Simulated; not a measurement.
# H₂ on a two-dimensional sheet of GaN of the honeycomb type: a line through a two-coordinate scan

Aim: follow the energy of H₂ on a two-dimensional sheet of GaN of the honeycomb type (8 atoms of substrate and one adsorbate in a 2 × 2 cell) along one coordinate, height of the H2 axis above the plane of Ga1, with the other held at distance H9-H10 = 1.849 Å.

Method: DFT PBE+D3(BJ), scalar-relativistic, plane waves, PAW.

26 further runs of the same task are left out: 1 that didn't finish, 25 set aside as unsound or not needed.

**1. The system as given**

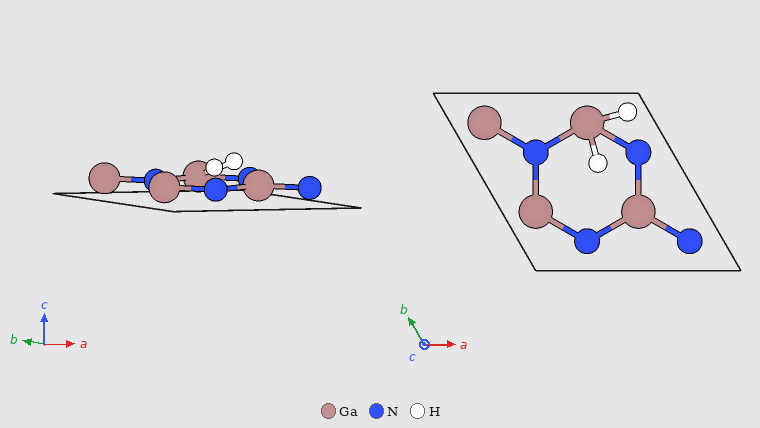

The starting structure, seen from the side (left, normal up) and from above (right) (gallium pink, nitrogen blue, hydrogen white; 1×1 surface cells, with atoms on the cell's edges repeated; the outline under the slab is one cell, and the vacuum is left out).

As a file:

```cif
data_structure
_symmetry_space_group_name_H-M 'Cm'
_symmetry_Int_Tables_number 8
_cell_length_a 11.1079
_cell_length_b 6.4131
_cell_length_c 18.0000
_cell_angle_alpha 90.000
_cell_angle_beta 90.000
_cell_angle_gamma 90.000
_cell_volume 1282.26
loop_
_atom_site_label
_atom_site_type_symbol
_atom_site_symmetry_multiplicity
_atom_site_Wyckoff_symbol
_atom_site_fract_x
_atom_site_fract_y
_atom_site_fract_z
_atom_site_occupancy
Ga1 Ga 2 a 0.16667 0.00000 0.22222 1
Ga2 Ga 4 b 0.91667 0.25000 0.22222 1
Ga3 Ga 2 a 0.16667 0.50000 0.22222 1
N1 N 2 a 0.33333 0.00000 0.22222 1
N2 N 4 b 0.08333 0.25000 0.22222 1
N3 N 2 a 0.33333 0.50000 0.22222 1
H1 H 4 b 0.25000 0.64416 0.24722 1
```

This is the geometry of the first run shown, built on a cell relaxed beforehand with the same method.

**2. The scan**

Atoms count from 1 in the order of the input.

H2 lies flat over one site of a rigid substrate while its bond length and height are varied.

First coordinate, distance H9-H10: 8 values from 0.650 to 2.650 Å. Second coordinate, height of the H2 axis above the plane of Ga1: 9 values from 0.45 to 3.60 Å.

Nothing else is relaxed. Points are written as (first, second).

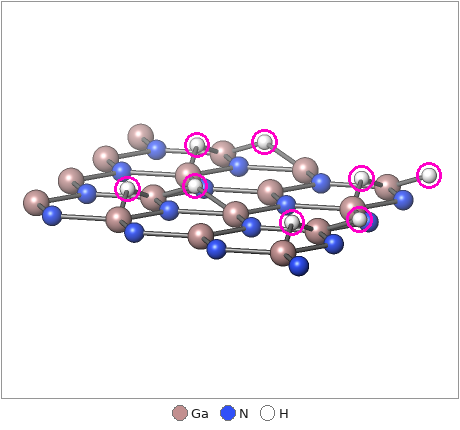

The geometry at (1.849 Å, 0.45 Å). Rings mark the moved atoms.

**3. The run at (1.849 Å, 0.45 Å)**

The cell repeats along c, and a dipole correction in the vacuum removes the field between the copies.

input.yaml reads:

```yaml
crystal:
  lattice:
    - [6.4131457415, -1.0e-10, 0.0]
    - [-3.2065728707, 5.5539471303, 0.0]
    - [0.0, 0.0, 18.0]
  atoms:
    - { symbol: Ga, position: [0.1666666667, 0.3333333333, 0.2222222222] }
    - { symbol: Ga, position: [0.1666666667, 0.8333333333, 0.2222222222] }
    - { symbol: Ga, position: [0.6666666667, 0.3333333333, 0.2222222222] }
    - { symbol: Ga, position: [0.6666666667, 0.8333333333, 0.2222222222] }
    - { symbol: "N", position: [0.3333333333, 0.1666666667, 0.2222222222] }
    - { symbol: "N", position: [0.3333333333, 0.6666666667, 0.2222222222] }
    - { symbol: "N", position: [0.8333333333, 0.1666666667, 0.2222222222] }
    - { symbol: "N", position: [0.8333333333, 0.6666666667, 0.2222222222] }
    - { symbol: H, position: [0.8941569851, 0.8941570614, 0.2472222222] }
    - { symbol: H, position: [0.6058430149, 0.6058429386, 0.2472222222] }
basis:
  ecutwfc: 420
kpoints:
  mp_grid: { grid: [6, 6, 1] }
hamiltonian:
  xc: pbe
  pseudopotentials: { kind: paw, paw: { folder: soft_1 } }
  dispersion: d3bj
scf:
  occupations: { method: gaussian, width: 0.05 }
output:
  forces: true
  eigenvalues: true
efield:
  axis: 3
  dipole_correction: true
  ramp_width: 0.04
```

Launch:

```
$ dft run input.yaml --threads 1 --pin off --max-ram 3072MiB --backend cpu --events-out ev --progress --plain --runs-dir out
```

Standard output, shortened:

```text
Warning: RAYON_NUM_THREADS=1 ignored (pool sized by the plan → 1); use --threads N
[...]
Pseudopotentials: kind: paw
Pseudopotential: Ga, paw, valence charge 13, recommended cutoff 420 eV (normal), <dir>
Pseudopotential: N, paw, valence charge 5, recommended cutoff 420 eV (normal), <dir>
Pseudopotential: H, paw, valence charge 1, recommended cutoff 420 eV (normal), <dir>
Functional definition: PBE
[...]
Crystal: 10 atoms, lattice volume = 641.129 Å³
Basis set: ecut = 420 eV, 12553 PW (Γ), exchange–correlation on 90×90×250 points (8 copies of the dense FFT grid, shifted against one another)
Bands: 47, of which v1, the nominal top of the filled ones, is band 37 counted from 1 (36 counted from 0)
Symmetry: 2 space group operations
Space group: Cm (ITA 8), of the structure as read, at distance tolerance 8.6e-5 Å
k-points: 13 of 36 (time reversal used)
[...]
SCF iter   1: F=—  HF=-16703.371608 eV  |F-HF|=—  |Δ(HF+E_count)|=         —  Δρ=6.79e-2  dr2=3.82e1  ethr=3.10e-3  p=0.000 e·Å  D=1.29e-6 V/Å  ΔV_dip=-0.00 eV  dr2_dipole=2.45e-3  V_vac-E_F(+/−)=6.83/6.83 eV  ⟨swp⟩=6.6  Hψ=2586  notcnv=0  defer=12
[...]
SCF iter  15: F=-16692.845438 eV  HF=-16692.845438 eV  |F-HF|=1.05e-7  |Δ(HF+E_count)|=   1.10e-7  Δρ=2.80e-6  dr2=5.58e-8  ethr=1.35e-10  p=0.019 e·Å  D=5.22e-3 V/Å  ΔV_dip=-0.09 eV  dr2_dipole=4.55e-10  V_vac-E_F(+/−)=3.04/3.13 eV  ⟨swp⟩=17.5  Hψ=3241  notcnv=0
[...]
SCF converged after 15 iterations
Free energy (F): -16692.845438 eV
[...]
E sigma→0 (E₀):  -16692.843040 eV
Entropy (-TS):   -0.004796 eV (-0.480 meV/atom)
Fermi energy:    -0.882642 eV
Dipole field:    D = 0.005208 V/Å  (p = 0.018452 e·Å, saw-weighted, corrected)
Work function:   Φ+ = 3.0394 eV   Φ− = 3.1332 eV
Levels:          The Fermi level and band energies are counted from a zero that moves with the ramp; work functions are not
[...]
--- Forces (eV/Å), atoms counted from 1 ---
  atom   1  Ga     0.14630403    -0.08446867     0.01757924
  atom   2  Ga     1.84366133     0.76142132    -0.57983910
  atom   3  Ga     0.26242046    -1.97736821    -0.57983910
  atom   4  Ga    -7.83273496     4.52223164    -2.69389659
  atom   5  N     -0.10020544     0.05785364     0.11899836
  atom   6  N     -0.73289761    -0.01784721    -0.25727808
  atom   7  N     -0.35099267     0.64363155    -0.25727808
  atom   8  N      2.40609893    -1.38916187    -1.01202990
[...]
--- Band table (eV; the first three rows and the last of 13) ---
[...]
```

It took 24 s on 1 thread of Intel Xeon 6975P-C (Granite Rapids), shared host; peak memory 0.82 GiB.

Read from this run: work function 3.04 eV (top face), 3.13 eV (bottom face); dipole along +c 0.018 e·Å per cell.

**4. Point (1.849 Å, 0.77 Å)**

Changes to input.yaml since step 3:

```diff
@@ -14,4 +14,4 @@
     - { symbol: "N", position: [0.8333333333, 0.6666666667, 0.2222222222] }
-    - { symbol: H, position: [0.8941569851, 0.8941570614, 0.2472222222] }
-    - { symbol: H, position: [0.6058430149, 0.6058429386, 0.2472222222] }
+    - { symbol: H, position: [0.8941569851, 0.8941570614, 0.265] }
+    - { symbol: H, position: [0.6058430149, 0.6058429386, 0.265] }
 basis:
```

Launch:

```
$ dft run input.yaml --threads 1 --pin off --max-ram 3072MiB --backend cpu --events-out ev --progress --plain --runs-dir out
```

Standard output, shortened:

```text
Warning: RAYON_NUM_THREADS=1 ignored (pool sized by the plan → 1); use --threads N
[...]
Pseudopotentials: kind: paw
Pseudopotential: Ga, paw, valence charge 13, recommended cutoff 420 eV (normal), <dir>
Pseudopotential: N, paw, valence charge 5, recommended cutoff 420 eV (normal), <dir>
Pseudopotential: H, paw, valence charge 1, recommended cutoff 420 eV (normal), <dir>
Functional definition: PBE
[...]
Crystal: 10 atoms, lattice volume = 641.129 Å³
Basis set: ecut = 420 eV, 12553 PW (Γ), exchange–correlation on 90×90×250 points (8 copies of the dense FFT grid, shifted against one another)
Bands: 47, of which v1, the nominal top of the filled ones, is band 37 counted from 1 (36 counted from 0)
Symmetry: 2 space group operations
Space group: Cm (ITA 8), of the structure as read, at distance tolerance 8.6e-5 Å
k-points: 13 of 36 (time reversal used)
[...]
SCF converged after 15 iterations
Free energy (F): -16694.487389 eV
[...]
E sigma→0 (E₀):  -16694.485654 eV
Entropy (-TS):   -0.003470 eV (-0.347 meV/atom)
Fermi energy:    -1.227237 eV
Dipole field:    D = -0.004780 V/Å  (p = -0.016937 e·Å, saw-weighted, corrected)
Work function:   Φ+ = 3.4739 eV   Φ− = 3.3878 eV
Levels:          The Fermi level and band energies are counted from a zero that moves with the ramp; work functions are not
[...]
--- Forces (eV/Å), atoms counted from 1 ---
  atom   1  Ga     0.17663399    -0.10197968     0.09463793
  atom   2  Ga     1.30637118     0.68702190    -0.57881268
  atom   3  Ga     0.05820717    -1.47486157    -0.57881268
  atom   4  Ga    -4.09375003     2.36352768    -1.60857478
  atom   5  N     -0.00983181     0.00567640     0.06214505
  atom   6  N     -0.75248188    -0.05702869    -0.34787212
  atom   7  N     -0.32685265     0.68018277    -0.34787212
  atom   8  N      2.02609447    -1.16976619    -1.23413412
[...]
--- Band table (eV; the first three rows and the last of 13) ---
[...]
```

Wall time 25 s (1 thread of Intel Xeon 6975P-C (Granite Rapids), shared host); peak memory 0.79 GiB.

This gives work function 3.47 eV (top face), 3.39 eV (bottom face); dipole along +c -0.017 e·Å per cell.

**5. The run at (1.849 Å, 1.09 Å)**

Changes to input.yaml since step 4:

```diff
@@ -14,4 +14,4 @@
     - { symbol: "N", position: [0.8333333333, 0.6666666667, 0.2222222222] }
-    - { symbol: H, position: [0.8941569851, 0.8941570614, 0.265] }
-    - { symbol: H, position: [0.6058430149, 0.6058429386, 0.265] }
+    - { symbol: H, position: [0.8941569851, 0.8941570614, 0.2827777778] }
+    - { symbol: H, position: [0.6058430149, 0.6058429386, 0.2827777778] }
 basis:
```

Launch:

```
$ dft run input.yaml --threads 1 --pin off --max-ram 3072MiB --backend cpu --events-out ev --progress --plain --runs-dir out
```

Standard output, shortened:

```text
Warning: RAYON_NUM_THREADS=1 ignored (pool sized by the plan → 1); use --threads N
[...]
Pseudopotentials: kind: paw
Pseudopotential: Ga, paw, valence charge 13, recommended cutoff 420 eV (normal), <dir>
Pseudopotential: N, paw, valence charge 5, recommended cutoff 420 eV (normal), <dir>
Pseudopotential: H, paw, valence charge 1, recommended cutoff 420 eV (normal), <dir>
Functional definition: PBE
[...]
Crystal: 10 atoms, lattice volume = 641.129 Å³
Basis set: ecut = 420 eV, 12553 PW (Γ), exchange–correlation on 90×90×250 points (8 copies of the dense FFT grid, shifted against one another)
Bands: 47, of which v1, the nominal top of the filled ones, is band 37 counted from 1 (36 counted from 0)
Symmetry: 2 space group operations
Space group: Cm (ITA 8), of the structure as read, at distance tolerance 8.6e-5 Å
k-points: 13 of 36 (time reversal used)
[...]
SCF converged after 12 iterations
Free energy (F): -16695.623490 eV
[...]
E sigma→0 (E₀):  -16695.621898 eV
Entropy (-TS):   -0.003185 eV (-0.318 meV/atom)
Fermi energy:    -1.702286 eV
Dipole field:    D = -0.020977 V/Å  (p = -0.074323 e·Å, saw-weighted, corrected)
Work function:   Φ+ = 4.1009 eV   Φ− = 3.7234 eV
Levels:          The Fermi level and band energies are counted from a zero that moves with the ramp; work functions are not
[...]
--- Forces (eV/Å), atoms counted from 1 ---
  atom   1  Ga     0.15450954    -0.08920612     0.16708441
  atom   2  Ga     0.83413913     0.51820848    -0.36423403
  atom   3  Ga    -0.03171214    -0.98148992    -0.36423403
  atom   4  Ga    -1.74563233     1.00784129     0.05259555
  atom   5  N      0.04602855    -0.02657460    -0.01677282
  atom   6  N     -0.62846185    -0.07945222    -0.36198550
  atom   7  N     -0.24542328     0.58399004    -0.36198550
  atom   8  N      1.70350915    -0.98352147    -1.37381886
[...]
--- Band table (eV; the first three rows and the last of 13) ---
[...]
```

Wall time 20 s (1 thread of Intel Xeon 6975P-C (Granite Rapids), shared host); peak memory 0.82 GiB.

From the log: work function 4.10 eV (top face), 3.72 eV (bottom face); dipole along +c -0.074 e·Å per cell.

**6. Grid point (1.849 Å, 1.41 Å)**

Changes to input.yaml since step 5:

```diff
@@ -14,4 +14,4 @@
     - { symbol: "N", position: [0.8333333333, 0.6666666667, 0.2222222222] }
-    - { symbol: H, position: [0.8941569851, 0.8941570614, 0.2827777778] }
-    - { symbol: H, position: [0.6058430149, 0.6058429386, 0.2827777778] }
+    - { symbol: H, position: [0.8941569851, 0.8941570614, 0.3005555556] }
+    - { symbol: H, position: [0.6058430149, 0.6058429386, 0.3005555556] }
 basis:
```

Launch:

```
$ dft run input.yaml --threads 1 --pin off --max-ram 3072MiB --backend cpu --events-out ev --progress --plain --runs-dir out
```

Standard output, shortened:

```text
Warning: RAYON_NUM_THREADS=1 ignored (pool sized by the plan → 1); use --threads N
[...]
Pseudopotentials: kind: paw
Pseudopotential: Ga, paw, valence charge 13, recommended cutoff 420 eV (normal), <dir>
Pseudopotential: N, paw, valence charge 5, recommended cutoff 420 eV (normal), <dir>
Pseudopotential: H, paw, valence charge 1, recommended cutoff 420 eV (normal), <dir>
Functional definition: PBE
[...]
Crystal: 10 atoms, lattice volume = 641.129 Å³
Basis set: ecut = 420 eV, 12553 PW (Γ), exchange–correlation on 90×90×250 points (8 copies of the dense FFT grid, shifted against one another)
Bands: 47, of which v1, the nominal top of the filled ones, is band 37 counted from 1 (36 counted from 0)
Symmetry: 2 space group operations
Space group: Cm (ITA 8), of the structure as read, at distance tolerance 8.6e-5 Å
k-points: 13 of 36 (time reversal used)
[...]
SCF converged after 16 iterations
Free energy (F): -16696.278970 eV
[...]
E sigma→0 (E₀):  -16696.274007 eV
Entropy (-TS):   -0.009926 eV (-0.993 meV/atom)
Fermi energy:    -2.198569 eV
Dipole field:    D = -0.033125 V/Å  (p = -0.117365 e·Å, saw-weighted, corrected)
Work function:   Φ+ = 4.7137 eV   Φ− = 4.1173 eV
Levels:          The Fermi level and band energies are counted from a zero that moves with the ramp; work functions are not
[...]
--- Forces (eV/Å), atoms counted from 1 ---
  atom   1  Ga     0.04965911    -0.02867070     0.17674271
  atom   2  Ga     0.42596343     0.20634532    -0.20891405
  atom   3  Ga     0.03428142    -0.47206781    -0.20891405
  atom   4  Ga    -0.72520674     0.41869830     0.57903535
  atom   5  N      0.07389297    -0.04266213    -0.02325841
  atom   6  N     -0.36968207    -0.07969147    -0.28505995
  atom   7  N     -0.11582620     0.35999980    -0.28505995
  atom   8  N      1.37289972    -0.79264403    -1.56304474
[...]
--- Band table (eV; the first three rows and the last of 13) ---
[...]
```

Run time: 26 s. Hardware: 1 thread of Intel Xeon 6975P-C (Granite Rapids), shared host; peak memory 0.82 GiB.

From the log: work function 4.71 eV (top face), 4.12 eV (bottom face); dipole along +c -0.117 e·Å per cell.

(Continued in part 2 of 2.)
